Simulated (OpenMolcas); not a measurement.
# A workflow on BCl (SMILES [B]Cl)

Aim: the energy (UHF/STO-3G), then the energy (CASSCF(2,2)/STO-3G), then a single-point energy (CASPT2(2,2)/STO-3G), then the energy (SC-NEVPT2(2,2)/STO-3G), then a single-point energy (MRCI(2,2)/STO-3G) of BCl. 

Program for the calculation: OpenMolcas 26.06.

3 further runs of the same task are left out: 1 for a known fault of the program, 1 that didn't finish, 1 set aside as unsound or not needed.

## (1) The system as given

BCl has 2 atoms, charge 0, and is taken as a singlet. As SMILES, `[B]Cl`. The B1–Cl2 distance was set to 3.946 Å, away from the relaxed value.

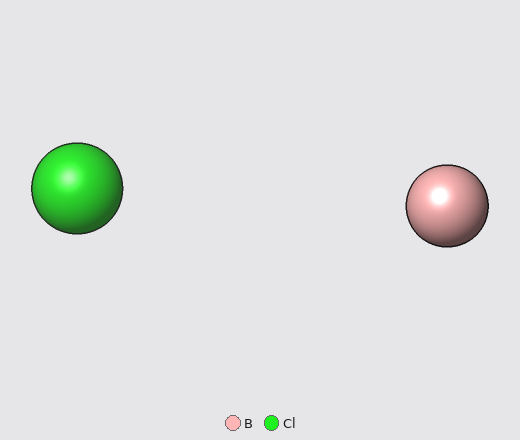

The structure, seen from a chosen angle (boron pink, chlorine green).

## (2) The energy at UHF/STO-3G (run 1)

Input file step1.input:

```
* BCl Hartree-Fock

&GATEWAY
 BasLib=$CurrDir
 Coord
 2
 bohr
 B      0.00000000     0.00000000    -4.47443683
 Cl     0.00000000     0.00000000     2.98298938
 Basis=STO-3G
 Group=NoSym

&SEWARD

&SCF
 UHF
 Scramble=0.25
 PrOrbitals=1 1
```

The basis set STO-3G is read from a file made from the Basis Set Exchange's data (not shown).

The run is started by

```bash
export MOLCAS_MEM=1860
pymolcas step1.input > step1.log
```

The log of the run, cut to the lines that bear on the results:

```text
--- Start Module: gateway ---
[...]
--- Stop Module: gateway /rc=_RC_ALL_IS_WELL_ ---
--- Start Module: seward ---
[...]
      Basis functions           14
--- Stop Module: seward /rc=_RC_ALL_IS_WELL_ ---
--- Start Module: scf ---
[...]
       Convergence after  98 Iterations
[...]
::    Total SCF energy                               -478.6920610253
[...]
      Total spin, S                                     0.6156585732
[...]
      Total electronic charge=   22.000000
      Total            charge=   -0.000000
[...]
      Dipole Moment (debye):
      Origin of the operator (angstrom)=    0.0000    0.0000    0.6336
                   X= -5.8884E-06               Y= -3.4210E-05               Z= -1.0702E-01           Total=  1.0702E-01
      Quadrupole Moment (debye*angstrom):
[...]
--- Stop Module: scf /rc=_RC_ALL_IS_WELL_ ---
[...]
```

Run time: 3.6 s. Hardware: 1 thread of Arm Neoverse V1, shared host; peak memory 0.37 GiB.

## (3) A single-point energy at CASSCF(2,2)/STO-3G (run 2)

Input file step2.input:

```
&GATEWAY
  BasLib
  $CurrDir
  Coord
  2
  bohr
  B      0.00000000     0.00000000    -4.47443683
  Cl     0.00000000     0.00000000     2.98298938
  Basis
  STO-3G
  Group
  NoSym

&SEWARD

&RASSCF
  FileOrb
  $CurrDir/step1.UnaOrb
  Spin
  1
  Nactel
  2 0 0
  Inactive
  10
  Ras2
  2
  OrbListing
  Nothing
```

The basis set STO-3G is read from a file made from the Basis Set Exchange's data (not shown).

The run is started by

```bash
export MOLCAS_MEM=1860
pymolcas step2.input > step2.log
```

The log of the run, cut to the lines that bear on the results:

```text
--- Start Module: gateway ---
[...]
--- Stop Module: gateway /rc=_RC_ALL_IS_WELL_ ---
--- Start Module: seward ---
[...]
      Basis functions           14
--- Stop Module: seward /rc=_RC_ALL_IS_WELL_ ---
--- Start Module: rasscf ---
[...]
      Number of active orbitals                  2
[...]
      Spin quantum number                      0.0
[...]
      Active orbitals                            2
[...]
      Number of CSFs                             3
[...]
      Number of root(s) required                 1
[...]
      Convergence after  4 iterations
[...]
      printout of CI-coefficients larger than  0.05 for root  1
      energy=    -478.692597
      conf/sym  11     Coeff  Weight
             1  20  -0.75625 0.57191
             3  02   0.65428 0.42809
      Natural orbitals and occupation numbers for root  1
      sym 1:   1.143823   0.856177
      ************************************************************************************************************************
      *                                                    Final results                                                     *
[...]
::    RASSCF root number  1 Total energy:   -478.69259678
[...]
      Total electronic charge=   22.000000
      Total            charge=   -0.000000
[...]
      Dipole Moment (debye):
      Origin of the operator (angstrom)=    0.0000    0.0000    0.6336
                   X=  3.0211E-07               Y=  2.1322E-06               Z= -1.7138E-01           Total=  1.7138E-01
      Quadrupole Moment (debye*angstrom):
[...]
--- Stop Module: rasscf /rc=_RC_ALL_IS_WELL_ ---
[...]
```

It took 1.5 s on 1 thread of Arm Neoverse V1, shared host; peak memory 0.37 GiB.

## (4) The energy at CASPT2(2,2)/STO-3G (run 3)

Input file step3.input:

```
&gateway
 baslib=$CurrDir
 coord
 2
 bohr
 B      0.00000000     0.00000000    -4.47443683
 Cl     0.00000000     0.00000000     2.98298938
 basis=STO-3G
 group=NoSym

&seward

&rasscf
 fileorb=$CurrDir/step2.RasOrb
 spin=1
 nactel=2 0 0
 inactive=10
 ras2=2
 orblisting=Nothing

&caspt2
 imaginary=0.1
 frozen=6
```

The basis set STO-3G is read from a file made from the Basis Set Exchange's data (not shown).

The run is started by

```bash
export MOLCAS_MEM=1860
pymolcas step3.input > step3.log
```

The log of the run, cut to the lines that bear on the results:

```text
--- Start Module: gateway ---
[...]
--- Stop Module: gateway /rc=_RC_ALL_IS_WELL_ ---
[...]
      Basis functions           14
[...]
--- Start Module: rasscf ---
[...]
      Number of active orbitals                  2
[...]
      Spin quantum number                      0.0
[...]
      Active orbitals                            2
[...]
      Number of CSFs                             3
[...]
      Number of root(s) required                 1
[...]
      Convergence after  4 iterations
[...]
      printout of CI-coefficients larger than  0.05 for root  1
      energy=    -478.692597
      conf/sym  11     Coeff  Weight
             1  20  -0.75625 0.57191
             3  02   0.65429 0.42809
      Natural orbitals and occupation numbers for root  1
      sym 1:   1.143819   0.856181
      ************************************************************************************************************************
      *                                                    Final results                                                     *
[...]
::    RASSCF root number  1 Total energy:   -478.69259678
[...]
      Total electronic charge=   22.000000
      Total            charge=   -0.000000
[...]
      Dipole Moment (debye):
      Origin of the operator (angstrom)=    0.0000    0.0000    0.6336
                   X=  2.5431E-06               Y= -7.9155E-07               Z= -1.7138E-01           Total=  1.7138E-01
      Quadrupole Moment (debye*angstrom):
[...]
--- Stop Module: rasscf /rc=_RC_ALL_IS_WELL_ ---
--- Start Module: caspt2 ---
[...]
 ###    WARNING: User changed nr of frozen orbitals.                         ###
 ###############################################################################
[...]
      E2 (Variational):          -0.0188075710
      Total energy:            -478.7114043511
[...]
      Reference weight:           0.98641
[...]
::    CASPT2 Root  1     Total energy:   -478.71140435
[...]
--- Stop Module: caspt2 /rc=_RC_ALL_IS_WELL_ ---
[...]
```

Wall time 1.6 s (1 thread of Arm Neoverse V1, shared host); peak memory 0.37 GiB.

## (5) The energy at SC-NEVPT2(2,2)/STO-3G (run 4)

Input file step4.input:

```
&gateway
baslib = $CurrDir
coord
2
bohr
B      0.00000000     0.00000000    -4.47443683
Cl     0.00000000     0.00000000     2.98298938
basis = STO-3G
group = NoSym
&seward
&rasscf
fileorb = $CurrDir/step2.RasOrb
spin = 1
nactel = 2 0 0
inactive = 10
ras2 = 2
orblisting = Nothing
&caspt2
sc-nevpt2
frozen = 6
```

The basis set STO-3G is read from a file made from the Basis Set Exchange's data (not shown).

The run is started by

```bash
export MOLCAS_MEM=1860
pymolcas step4.input > step4.log
```

The log of the run, cut to the lines that bear on the results:

```text
--- Start Module: gateway ---
[...]
--- Stop Module: gateway /rc=_RC_ALL_IS_WELL_ ---
[...]
      Basis functions           14
[...]
--- Start Module: rasscf ---
[...]
      Number of active orbitals                  2
[...]
      Spin quantum number                      0.0
[...]
      Active orbitals                            2
[...]
      Number of CSFs                             3
[...]
      Number of root(s) required                 1
[...]
      Convergence after  4 iterations
[...]
      printout of CI-coefficients larger than  0.05 for root  1
      energy=    -478.692597
      conf/sym  11     Coeff  Weight
             1  20  -0.75625 0.57191
             3  02   0.65429 0.42809
      Natural orbitals and occupation numbers for root  1
      sym 1:   1.143819   0.856181
      ************************************************************************************************************************
      *                                                    Final results                                                     *
[...]
::    RASSCF root number  1 Total energy:   -478.69259678
[...]
      Total electronic charge=   22.000000
      Total            charge=   -0.000000
[...]
      Dipole Moment (debye):
      Origin of the operator (angstrom)=    0.0000    0.0000    0.6336
                   X=  2.5431E-06               Y= -7.9155E-07               Z= -1.7138E-01           Total=  1.7138E-01
      Quadrupole Moment (debye*angstrom):
[...]
--- Stop Module: rasscf /rc=_RC_ALL_IS_WELL_ ---
--- Start Module: caspt2 ---
[...]
 ###    WARNING: User changed nr of frozen orbitals.                         ###
 ###############################################################################
[...]
      E2 (Variational):          -0.0187360130
[...]
      E2 (Variational):          -0.0187359845
      Total energy:            -478.7113327647
[...]
      Reference weight:           0.98640
[...]
::    SC-NEVPT2 Root  1     Total energy:   -478.71133276
[...]
--- Stop Module: caspt2 /rc=_RC_ALL_IS_WELL_ ---
[...]
```

It took 1.6 s on 1 thread of Arm Neoverse V1, shared host; peak memory 0.37 GiB.

## (6) The energy at MRCI(2,2)/STO-3G (run 5)

Input file step5.inp:

```
&GATEWAY
  BasLib
  $CurrDir
  Coord
  2
  bohr
  B      0.00000000     0.00000000    -4.47443683
  Cl     0.00000000     0.00000000     2.98298938
  Basis
  STO-3G
  Group
  NoSym

&SEWARD

&RASSCF
  FileOrb
  $CurrDir/step2.RasOrb
  Spin
  1
  Nactel
  2 0 0
  Inactive
  10
  Ras2
  2
  OrbListing
  Nothing

&MOTRA
  LumOrb
  Frozen
  6

&GUGA
  Electrons
  10
  Spin
  1
  Inactive
  4
  Active
  2
  CIAll
  1

&MRCI
  SDCI
```

The basis set STO-3G is read from a file made from the Basis Set Exchange's data (not shown).

The run is started by

```bash
export MOLCAS_MEM=1860
pymolcas step5.inp > step5.log
```

The log of the run, cut to the lines that bear on the results:

```text
--- Start Module: gateway ---
[...]
--- Stop Module: gateway /rc=_RC_ALL_IS_WELL_ ---
[...]
      Basis functions           14
[...]
      Number of active orbitals                  2
[...]
      Spin quantum number                      0.0
[...]
      Active orbitals                            2
[...]
      Number of CSFs                             3
[...]
      Number of root(s) required                 1
[...]
      Convergence after  4 iterations
[...]
      printout of CI-coefficients larger than  0.05 for root  1
      energy=    -478.692597
      conf/sym  11     Coeff  Weight
             1  20  -0.75625 0.57191
             3  02   0.65429 0.42809
      Natural orbitals and occupation numbers for root  1
      sym 1:   1.143819   0.856181
      ************************************************************************************************************************
      *                                                    Final results                                                     *
[...]
::    RASSCF root number  1 Total energy:   -478.69259678
[...]
      Dipole Moment (debye):
      Origin of the operator (angstrom)=    0.0000    0.0000    0.6336
                   X=  2.5431E-06               Y= -7.9155E-07               Z= -1.7138E-01           Total=  1.7138E-01
      Quadrupole Moment (debye*angstrom):
[...]
      *** WARNING: Default frozen orbitals is overwritten by user input.
      *** Default values:   6
[...]
--- Start Module: guga ---
[...]
--- Stop Module: guga /rc=_RC_ALL_IS_WELL_ ---
--- Start Module: mrci ---
[...]
       (But an ACPF correction will be computed)
       USE THE DEFAULT ACPF G-VALUE GFAC=  0.20000000000000001
[...]
                      CI ENERGY:  -478.73274854
[...]
                ACPF CORRECTION:    -0.00201364
[...]
      Total electronic charge=   22.000000
      Total            charge=   -0.000000
[...]
     ACPF CORRECTION:     -0.00201364
[...]
  CI State   1     Total energy:   -478.73274854     QDav:     -0.00254901     QACPF:     -0.00201364
[...]
--- Stop Module: mrci /rc=_RC_ALL_IS_WELL_ ---
[...]
```

Run time: 1.7 s. Hardware: 1 thread of Arm Neoverse V1, shared host; peak memory 0.37 GiB.

## (7) Outcome

| quantity | value |
| --- | --- |
| run 1, UHF/STO-3G: total energy | -478.69206 Eh |
| run 1, UHF/STO-3G: dipole moment | 0.11 D |
| run 1, UHF/STO-3G: HOMO energy | -5.57 eV |
| run 1, UHF/STO-3G: LUMO energy | 1.80 eV |
| run 1, UHF/STO-3G: HOMO–LUMO gap | 7.37 eV |
| run 1, UHF/STO-3G: ⟨S²⟩ | 0.995 |
| run 2, CASSCF(2,2)/STO-3G: total energy | -478.69260 Eh |
| run 2, CASSCF(2,2)/STO-3G: dipole moment (CASSCF density) | 0.17 D |
| run 3, CASPT2(2,2)/STO-3G: total energy | -478.71140 Eh |
| run 3, CASPT2(2,2)/STO-3G: dipole moment (CASSCF density) | 0.17 D |
| run 4, SC-NEVPT2(2,2)/STO-3G: total energy | -478.71133 Eh |
| run 4, SC-NEVPT2(2,2)/STO-3G: dipole moment (CASSCF density) | 0.17 D |
| run 5, MRCI(2,2)/STO-3G: total energy | -478.73275 Eh |
| run 5, MRCI(2,2)/STO-3G: dipole moment (CASSCF density) | 0.17 D |

**Reading.** ⟨S²⟩ (run 1, UHF/STO-3G) is 0.99 where a pure singlet has 0.00: the reference is spin-contaminated.
